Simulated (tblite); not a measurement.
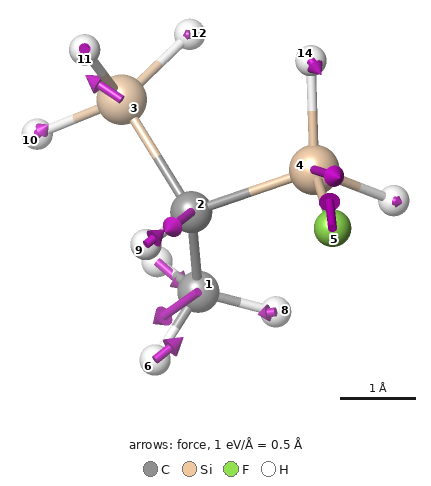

Starting geometry of C₂H₉FSi₂ with the computed forces as purple arrows. The picture is a ball-and-stick view, seen at a tilt.

Method: GFN2-xTB geometry optimisation, gas phase in tblite 0.8.0. 

> Is this structure relaxed? If not, where do the atoms go?

It isn't relaxed: the largest force vector, on a Si atom, is 2.04 eV/Å. The final displacements have little in common with the starting forces (cosine between the two patterns 0.24). The largest move after the best rigid fit is that of an H atom, 1.12 Å. Largest moves by element: H 1.12 Å, F 1.04 Å, Si 0.18 Å, C 0.11 Å. Some distances before and after: F–Si 1.707 → 1.616 Å, C–Si 1.862 → 1.905 Å, C–H 1.123 → 1.088 Å, C–C 1.497 → 1.532 Å. Bond angles that change, for instance: F–Si–H 109.7° → 104.0°, Si–C–Si 107.7° → 113.0°, C–C–H 105.6° → 110.8°. Among other motions, groups turn about C–C by about 60°, C–Si by about 45°. After 138 geometry steps the energy has fallen by 13.6 kcal/mol. Cost: 1.2 s on 1 thread of Arm Neoverse N1 (shared host).
